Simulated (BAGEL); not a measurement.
# ROHF/def2-SVPD (density fitting with qzvpp-jkfit) run of C3H4B (SMILES BC1=C[CH]1)

Aim: the vertical doublet–quartet gap of C3H4B at ROHF/def2-SVPD (density fitting with qzvpp-jkfit), from 2 runs. 

Program for the calculation: BAGEL 1.2.2.

1 further run of the same task is left out (set aside as unsound or not needed).

## 1. The molecule

C3H4B has 8 atoms, charge 0, and is taken as a doublet. As SMILES, `BC1=C[CH]1`. Geometry: relaxed at GFN2-xTB.

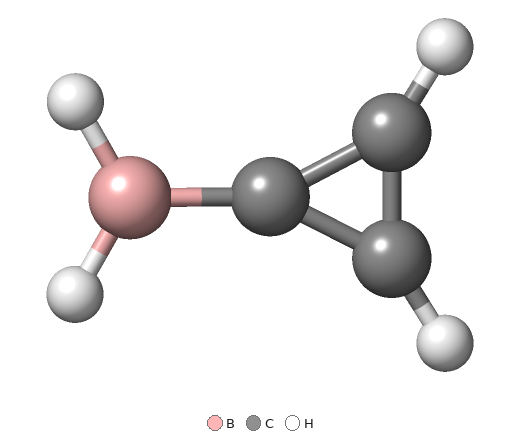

The structure, seen from a chosen angle (boron pink, carbon grey, hydrogen white).

## 2. A single-point energy at ROHF/def2-SVPD (density fitting with qzvpp-jkfit)

Contents of job.json:

```json
{ "bagel": [

{
  "title": "molecule",
  "basis": "def2-svpd.json",
  "df_basis": "qzvpp-jkfit",
  "angstrom": true,
  "geometry": [
    { "atom": "B", "xyz": [      -0.800210,       1.269480,      -0.434340 ] },
    { "atom": "C", "xyz": [      -0.042990,       0.068090,      -0.020810 ] },
    { "atom": "C", "xyz": [       1.107340,      -0.807640,      -0.081610 ] },
    { "atom": "C", "xyz": [       0.124400,      -1.143380,       0.750880 ] },
    { "atom": "H", "xyz": [      -0.337820,       1.999830,      -1.226960 ] },
    { "atom": "H", "xyz": [      -1.855020,       1.478980,       0.034730 ] },
    { "atom": "H", "xyz": [       2.060660,      -1.038380,      -0.493720 ] },
    { "atom": "H", "xyz": [      -0.256360,      -1.826990,       1.471830 ] }
  ]
},

{
  "title": "rohf",
  "nopen": 1
},

{
  "title": "print",
  "file": "orbitals.molden",
  "orbitals": true
}

]}
```

The basis set def2-SVPD is read from a file made from the Basis Set Exchange's data (not shown).

Started as:

```bash
$ BAGEL_NUM_THREADS=1 BAGEL job.json > job.out
```

Output:

```text
* using 1 threads per process

  ===============================================================
  ===============================================================

  *** Geometry ***

  { "atom" : "B", "xyz" : [     -1.512178,      2.398970,     -0.820784 ] },
  { "atom" : "C", "xyz" : [     -0.081239,      0.128671,     -0.039325 ] },
  { "atom" : "C", "xyz" : [      2.092569,     -1.526218,     -0.154221 ] },
  { "atom" : "C", "xyz" : [      0.235082,     -2.160675,      1.418958 ] },
  { "atom" : "H", "xyz" : [     -0.638387,      3.779131,     -2.318618 ] },
  { "atom" : "H", "xyz" : [     -3.505480,      2.794867,      0.065630 ] },
  { "atom" : "H", "xyz" : [      3.894083,     -1.962254,     -0.932996 ] },
  { "atom" : "H", "xyz" : [     -0.484450,     -3.452511,      2.781356 ] },

  Number of auxiliary basis functions:      372

  Since a DF basis is specified, we compute 2- and 3-index integrals:
    o Being stored without compression. Storage requirement is 0.037 GB

  Number of basis functions:      112
  Number of electrons      :       27

    * METHOD: MOLECULE                             0.14

  *** Open-shell HF ***

  === Nuclear Repulsion ===
    87.1223947340

      * DIIS with orbital gradients will be used.

  === ROHF iteration (def2-svpd.json) ===
      0       -140.26617135          0.02306334           0.08
      1       -140.36269924          0.00981830           0.09
      2       -140.37336622          0.00431844           0.09
      3       -140.37609240          0.00117604           0.09
      4       -140.37648205          0.00032430           0.08
      5       -140.37655908          0.00019187           0.08
      6       -140.37659220          0.00004929           0.08
      7       -140.37660617          0.00002662           0.08
      8       -140.37660807          0.00001239           0.09
      9       -140.37660924          0.00000465           0.09
     10       -140.37660922          0.00000127           0.08
     11       -140.37660910          0.00000063           0.08
     12       -140.37660907          0.00000023           0.08
     13       -140.37660908          0.00000007           0.09
     14       -140.37660907          0.00000004           0.09
     15       -140.37660907          0.00000002           0.09
     16       -140.37660907          0.00000001           0.09
    * SCF iteration converged.

    * S^2 (ROHF) is 0.7500

    * Permanent dipole moment:
           (   -0.747563,     1.187442,    -0.404883) a.u.

    * METHOD: ROHF                                 1.56

    * METHOD: PRINT                                0.02

  ===============================================================
```

Run time: 1.9 s. Hardware: 1 thread of Arm Neoverse V2, shared host; peak memory 0.12 GiB.

## 3. The quartet

Contents of hf.json:

```json
{ "bagel": [

{
  "title": "molecule",
  "basis": "def2-svpd.json",
  "df_basis": "qzvpp-jkfit",
  "angstrom": true,
  "geometry": [
    { "atom": "B", "xyz": [   -0.800210,    1.269480,   -0.434340 ] },
    { "atom": "C", "xyz": [   -0.042990,    0.068090,   -0.020810 ] },
    { "atom": "C", "xyz": [    1.107340,   -0.807640,   -0.081610 ] },
    { "atom": "C", "xyz": [    0.124400,   -1.143380,    0.750880 ] },
    { "atom": "H", "xyz": [   -0.337820,    1.999830,   -1.226960 ] },
    { "atom": "H", "xyz": [   -1.855020,    1.478980,    0.034730 ] },
    { "atom": "H", "xyz": [    2.060660,   -1.038380,   -0.493720 ] },
    { "atom": "H", "xyz": [   -0.256360,   -1.826990,    1.471830 ] }
  ]
},
{
  "title": "rohf",
  "nopen": 3
},
{
  "title": "print",
  "file": "orbitals.molden",
  "orbitals": true
}

]}
```

The basis set def2-SVPD is read from a file made from the Basis Set Exchange's data (not shown).

Started as:

```bash
$ BAGEL_NUM_THREADS=1 BAGEL hf.json > hf.out
```

Output:

```text
* using 1 threads per process

  ===============================================================
  ===============================================================

  *** Geometry ***

  { "atom" : "B", "xyz" : [     -1.512178,      2.398970,     -0.820784 ] },
  { "atom" : "C", "xyz" : [     -0.081239,      0.128671,     -0.039325 ] },
  { "atom" : "C", "xyz" : [      2.092569,     -1.526218,     -0.154221 ] },
  { "atom" : "C", "xyz" : [      0.235082,     -2.160675,      1.418958 ] },
  { "atom" : "H", "xyz" : [     -0.638387,      3.779131,     -2.318618 ] },
  { "atom" : "H", "xyz" : [     -3.505480,      2.794867,      0.065630 ] },
  { "atom" : "H", "xyz" : [      3.894083,     -1.962254,     -0.932996 ] },
  { "atom" : "H", "xyz" : [     -0.484450,     -3.452511,      2.781356 ] },

  Number of auxiliary basis functions:      372

  Since a DF basis is specified, we compute 2- and 3-index integrals:
    o Being stored without compression. Storage requirement is 0.037 GB

  Number of basis functions:      112
  Number of electrons      :       27

    * METHOD: MOLECULE                             0.14

  *** Open-shell HF ***

  === Nuclear Repulsion ===
    87.1223947340

      * DIIS with orbital gradients will be used.

  === ROHF iteration (def2-svpd.json) ===
      0       -140.04131651          0.02249204           0.08
      1       -140.13166701          0.01328192           0.09
      2       -140.15010804          0.00737264           0.09
      3       -140.16063035          0.00252205           0.09
      4       -140.16612126          0.00154853           0.09
      5       -140.16970749          0.00082629           0.09
      6       -140.17054340          0.00042681           0.09
      7       -140.17071933          0.00019851           0.09
      8       -140.17073674          0.00011994           0.09
      9       -140.17077677          0.00004892           0.09
[... 43 lines of this table left out ...]
     53       -140.17078396          0.00000002           0.09
     54       -140.17078396          0.00000002           0.09
     55       -140.17078396          0.00000001           0.09
     56       -140.17078397          0.00000001           0.08
    * SCF iteration converged.

    * S^2 (ROHF) is 3.7500

    * Permanent dipole moment:
           (   -0.276105,     0.438554,    -0.146536) a.u.

    * METHOD: ROHF                                 5.02

    * METHOD: PRINT                                0.02

  ===============================================================
```

It took 5.4 s on 1 thread of Arm Neoverse V2, shared host; peak memory 0.12 GiB.

## 4. Summary of results

At ROHF/def2-SVPD (density fitting with qzvpp-jkfit):

```
                                        quantity          value
                           doublet: total energy  -140.37661 Eh
                          doublet: dipole moment         3.71 D
                                   doublet: ⟨S²⟩          0.750
                           quartet: total energy  -140.17078 Eh
                          quartet: dipole moment         1.37 D
                                   quartet: ⟨S²⟩          3.750
vertical energy of the quartet above the doublet       5.601 eV
```

**Reading.** At this shape the quartet lies 5.60 eV (129 kcal/mol) above the doublet.
